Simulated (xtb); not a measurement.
**C2H3F3O (2,2,2-trifluoroethanol): GFN1-xTB**

What is the vertical singlet–triplet gap of C2H3F3O (2,2,2-trifluoroethanol) at GFN1-xTB? 

Program for the calculation: xtb 6.7.1.

15 further runs of the same task are left out: 15 set aside as unsound or not needed.

## Step 1: The structure to begin with

The species is C2H3F3O (9 atoms), meant as a singlet with charge 0. As SMILES, `OCC(F)(F)F`. The coordinates come from a GFN2-xTB relaxation. This is one conformer, not always the lowest.

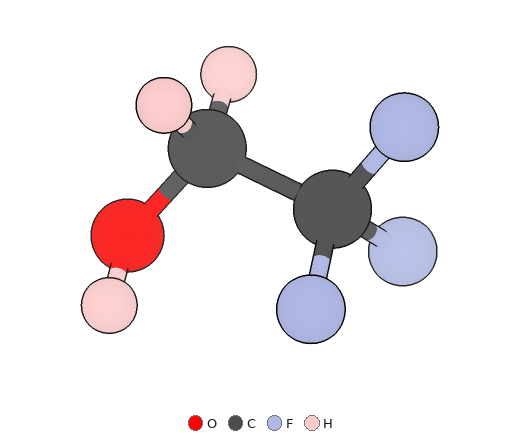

The structure, seen from a chosen angle (oxygen red, carbon dark grey, fluorine light blue, hydrogen pink).

## Step 2: Energy and forces at GFN1-xTB

struc.xyz reads:

```xyz
9
start
O      0.29811    -1.50867    -0.50588
C      0.13520    -0.53800     0.47719
C     -0.34541     0.79396    -0.10601
F     -1.55516     0.71926    -0.66330
F      0.49559     1.22961    -1.06165
F     -0.39881     1.75009     0.83087
H      0.93193    -1.20865    -1.16969
H     -0.62584    -0.90519     1.16989
H      1.06438    -0.33242     1.02858
```

Command:

```console
$ xtb struc.xyz --grad --chrg 0 --gfn 1 --parallel 1 > out.txt 2> xtb.err
```

Log:

```text
* xtb version 6.7.1
[...]
          :  # basis functions                  30          :
[...]
          :  # electrons                        38          :
[...]
          :  Hamiltonian                  GFN1-xTB          :
[...]
          :  net charge                          0          :
          :  unpaired electrons                  0          :
[...]
   *** convergence criteria satisfied after 9 iterations ***
[...]
         ::                     SUMMARY                     ::
         :::::::::::::::::::::::::::::::::::::::::::::::::::::
         :: total energy             -25.981967718096 Eh    ::
         :: gradient norm              0.011915593680 Eh/a0 ::
         :: HOMO-LUMO gap              9.391037791566 eV    ::
         ::.................................................::
         :: SCC energy               -26.077485227050 Eh    ::
         :: -> electrostatic           0.102272552680 Eh    ::
         :: repulsion energy           0.097577297738 Eh    ::
         :: dispersion energy         -0.002059788783 Eh    ::
         :: halogen bond corr.         0.000000000000 Eh    ::
         :: add. restraining           0.000000000000 Eh    ::
         :: total charge               0.000000000000 e     ::
         :::::::::::::::::::::::::::::::::::::::::::::::::::::
[...]
        19        2.0000           -0.4963713             -13.5070 (HOMO)
        20                         -0.1512570              -4.1159 (LUMO)
[...]
     #   Z sym  total        # sym  WBO       # sym  WBO       # sym  WBO
 ---------------------------------------------------------------------------
     1   8 O    1.928 --     2 C    0.992     7 H    0.866
     2   6 C    3.929 --     1 O    0.992     8 H    0.968     9 H    0.966
                             3 C    0.935
     3   6 C    3.751 --     4 F    0.940     2 C    0.935     6 F    0.928
                             5 F    0.920
     4   9 F    1.067 --     3 C    0.940
     5   9 F    1.049 --     3 C    0.920
     6   9 F    1.054 --     3 C    0.928
     7   1 H    0.881 --     1 O    0.866
     8   1 H    1.010 --     2 C    0.968
     9   1 H    1.008 --     2 C    0.966
 ---------------------------------------------------------------------------
[...]
          | TOTAL ENERGY              -25.981967718096 Eh   |
          | GRADIENT NORM               0.011915593680 Eh/α |
          | HOMO-LUMO GAP               9.391037791566 eV   |
           -------------------------------------------------
[...]
```

Standard error:

```text
normal termination of xtb
```

Run time: 0.034 s. Hardware: 1 thread of Intel Xeon Platinum 8375C at 2.90GHz (Ice Lake), shared host.

## Step 3: The triplet, same level

struc.xyz reads:

```xyz
9

O      0.29811000    -1.50867000    -0.50588000
C      0.13520000    -0.53800000     0.47719000
C     -0.34541000     0.79396000    -0.10601000
F     -1.55516000     0.71926000    -0.66330000
F      0.49559000     1.22961000    -1.06165000
F     -0.39881000     1.75009000     0.83087000
H      0.93193000    -1.20865000    -1.16969000
H     -0.62584000    -0.90519000     1.16989000
H      1.06438000    -0.33242000     1.02858000
```

Command:

```console
$ xtb struc.xyz --grad --chrg 0 --uhf 2 --gfn 1 > out.txt
```

Log:

```text
* xtb version 6.7.1
[...]
          :  # basis functions                  30          :
[...]
          :  # electrons                        38          :
[...]
          :  Hamiltonian                  GFN1-xTB          :
[...]
          :  net charge                          0          :
          :  unpaired electrons                  2          :
[...]
   *** convergence criteria satisfied after 40 iterations ***
[...]
         ::                     SUMMARY                     ::
         :::::::::::::::::::::::::::::::::::::::::::::::::::::
         :: total energy             -25.610124042547 Eh    ::
         :: gradient norm              0.089200107057 Eh/a0 ::
         :: HOMO-LUMO gap              0.040142179568 eV    ::
         ::.................................................::
         :: SCC energy               -25.705641551502 Eh    ::
         :: -> electrostatic           0.081029399076 Eh    ::
         :: repulsion energy           0.097577297738 Eh    ::
         :: dispersion energy         -0.002059788783 Eh    ::
         :: halogen bond corr.         0.000000000000 Eh    ::
         :: add. restraining           0.000000000000 Eh    ::
         :: total charge              -0.000000000000 e     ::
         :::::::::::::::::::::::::::::::::::::::::::::::::::::
[...]
        20        0.6849           -0.1326618              -3.6099 (HOMO)
        21        0.3151           -0.1311866              -3.5698 (LUMO)
[...]
     #   Z sym  total        # sym  WBO       # sym  WBO       # sym  WBO
 ---------------------------------------------------------------------------
     1   8 O    2.209 --     2 C    1.188     7 H    0.780
     2   6 C    3.717 --     1 O    1.188     8 H    0.931     3 C    0.807
                             9 H    0.706
     3   6 C    3.735 --     4 F    0.949     6 F    0.935     5 F    0.928
                             2 C    0.807
     4   9 F    1.143 --     3 C    0.949
     5   9 F    1.099 --     3 C    0.928
     6   9 F    1.107 --     3 C    0.935
     7   1 H    0.815 --     1 O    0.780
     8   1 H    1.167 --     2 C    0.931     9 H    0.178
     9   1 H    1.073 --     2 C    0.706     8 H    0.178
 ---------------------------------------------------------------------------
[...]
          | TOTAL ENERGY              -25.610124042547 Eh   |
          | GRADIENT NORM               0.089200107057 Eh/α |
          | HOMO-LUMO GAP               0.040142179568 eV   |
           -------------------------------------------------
[...]
```

Standard error:

```text
normal termination of xtb
```

Run time: 0.042 s. Hardware: 1 thread of Intel Xeon Platinum 8375C at 2.90GHz (Ice Lake), shared host.

## Step 4: Results

At GFN1-xTB:

| quantity | value |
| --- | --- |
| singlet: total energy | -25.98197 Eh |
| singlet: dipole moment | 2.18 D |
| singlet: HOMO energy | -13.51 eV |
| singlet: LUMO energy | -4.12 eV |
| singlet: HOMO–LUMO gap | 9.39 eV |
| singlet: dispersion energy | -5.41 kJ/mol |
| singlet: largest force on an atom | 0.435 eV/Å |
| triplet: total energy | -25.61012 Eh |
| triplet: dipole moment | 1.13 D |
| triplet: HOMO energy (partly filled) | -3.61 eV |
| triplet: LUMO energy | -3.57 eV |
| triplet: dispersion energy | -5.41 kJ/mol |
| triplet: largest force on an atom | 3.150 eV/Å |
| vertical energy of the triplet above the singlet | 10.118 eV |

**Reading.** The method runs without spin polarisation, so open shells lack the exchange term that lowers high spin: such gaps come out too high and can have the wrong sign. The largest force (singlet) is 0.43 eV/Å: the shape isn't a stationary point for this species at this level. At this shape the triplet lies 10.12 eV (976 kJ/mol) above the singlet. Mulliken charges (singlet) run from -0.54 on O1 to +0.63 on C3. Mulliken charges (triplet) run from -0.35 on O1 to +0.65 on C3.
